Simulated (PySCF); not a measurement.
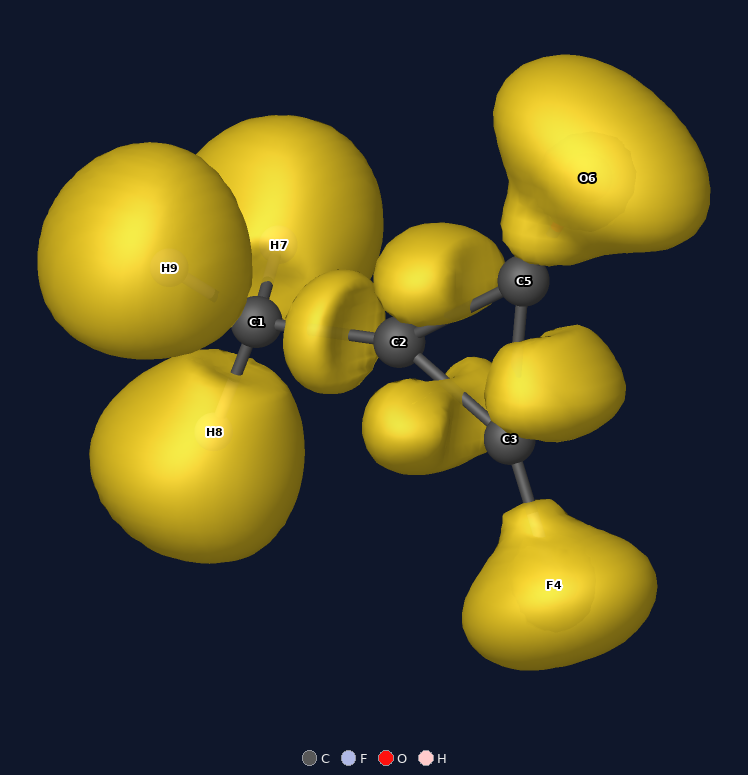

*C4H3FO (SMILES Cc1c(F)c1=O). Isosurface of the ELF at 0.75 (yellow), seen at a tilt. Core shells and regions of very low density are left out.*

Geometry: GFN2-xTB.

The calculation used PBE0/pcSseg-1, SCF density, gas phase, non-relativistic in PySCF 2.14.0.

```xyz
9

C    -1.3453   -0.0990    0.0528
C     0.1144    0.0382   -0.0064
C     1.3150   -0.5739   -0.0558
F     1.8959   -1.7628   -0.0783
C     1.3148    0.8508   -0.0555
O     1.8740    1.9008   -0.0771
H    -1.7851    0.3433   -0.8410
H    -1.6421   -1.1435    0.1247
H    -1.7280    0.4520    0.9113
```

Question: What do the ELF domains correspond to?

Answer: The ELF exceeds this value in four regions between bonded C–C atoms (shared pairs), three regions around hydrogen nuclei, one region on F in which the atom's valence shell and bonds are merged and one region on O in which the atom's valence shell and bonds are merged.

Values along some short contacts:
C–O (1.19 Å): the ELF peaks at about 0.85 between the atoms: a short, multiple covalent bond. C–F (1.32 Å): the ELF peaks at about 0.85 between the atoms (a shared but strongly polarised pair).

Timing: the PBE0/pcSseg-1 NMR shielding run behind this (9 atoms in its input) took 11 s of wall time on one thread of AMD EPYC 7R43, with a peak memory of 0.52 GiB. The host was shared with other jobs, which can slow a run.
